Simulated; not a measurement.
YbBPd$_{3}$

```yaml
crystal:
  lattice:
    - [4.24254, 0.00000, 0.00000]
    - [0.00000, 4.24254, 0.00000]
    - [0.00000, 0.00000, 4.24254]
  atoms:
    - { symbol: Yb, position: [0.00000, 0.00000, 0.00000] }
    - { symbol: Pd, position: [0.00000, 0.50000, 0.50000] }
    - { symbol: Pd, position: [0.50000, 0.00000, 0.50000] }
    - { symbol: Pd, position: [0.50000, 0.50000, 0.00000] }
    - { symbol: B, position: [0.50000, 0.50000, 0.50000] }
```

Space group Pm-3m; a generated structure, not necessarily the stable one; computed without spin polarisation; no Hubbard U on the f states and no spin–orbit coupling.

Computed with an electronic-structure code, DFT PBEsol, scalar-relativistic, plane waves, PAW.

In a PAW calculation such maps are meaningful between the atoms, not at the nuclei.

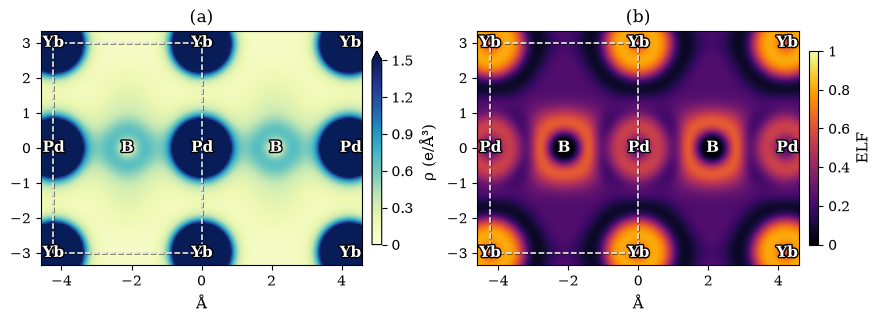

Figure 1. (a) valence charge density (pseudo); (b) electron localisation function on the (011) plane of the conventional cell.

Describe what can be read from this map.

The plane passes through Yb, Pd and B nuclei. B–Pd (2.12 Å): the density is about 0.69 e/Å³ at the midpoint, with its minimum of 0.59 e/Å³ about 0.8 Å from B; the ELF peaks at about 0.65 in the valence shell of B, 0.7 Å from its nucleus, and is about 0.30 at the midpoint. Yb–Pd (3.00 Å): the density is about 0.18 e/Å³ at the midpoint; the ELF is about 0.15 at the midpoint (no shared electron pair shows on this line). Between the atoms the lowest density in this plane is 0.09 e/Å³. The features right at Yb and Pd lie inside the PAW spheres, where the map follows smoothed inner orbitals and isn't to be read closely.

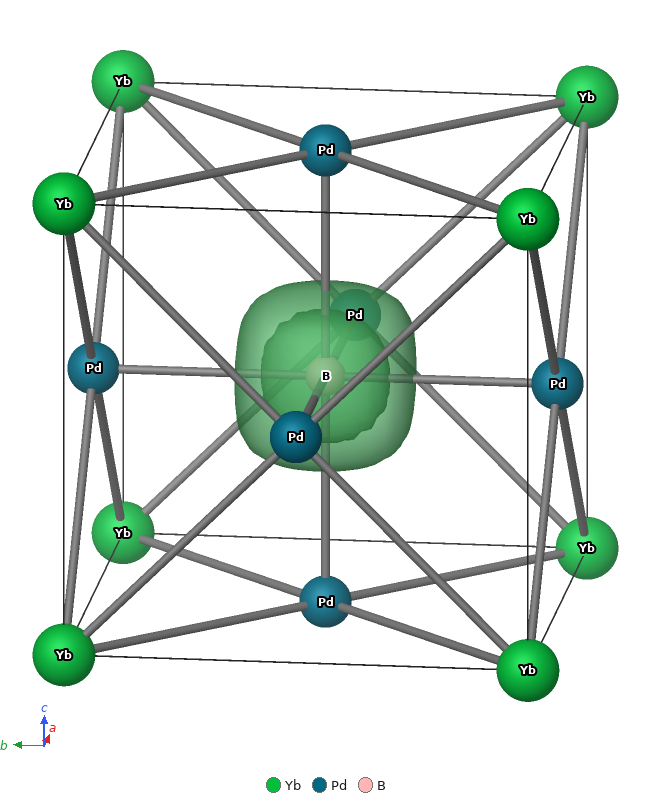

Figure 2. Isosurface of the ELF at 0.55 (green), seen at an oblique angle. Only the valence region is drawn (cores and ρ < 0.01 e/Å³ removed). Sticks mark near contacts.

What do the ELF domains correspond to?

At this value the surface marks out one region wrapped around B (its valence shell), counted in one cell of 5 atoms. Any copies at cell faces, edges or corners count once.

Does the calculation make it a metal, or give it a gap?

It is gapless in this calculation (a metal or semimetal).

Run time: the PBEsol cell relaxation behind this (5 atoms in its input) needed 5.7 s of wall time on 8 threads of Arm Neoverse V1, with a peak memory of 0.57 GiB. Launch command: `dft run input.yaml --threads 8 --pin off --max-ram 14336MiB --backend cpu --events-out ev --progress --plain --runs-dir out`. The host was shared, and the program was a development build.
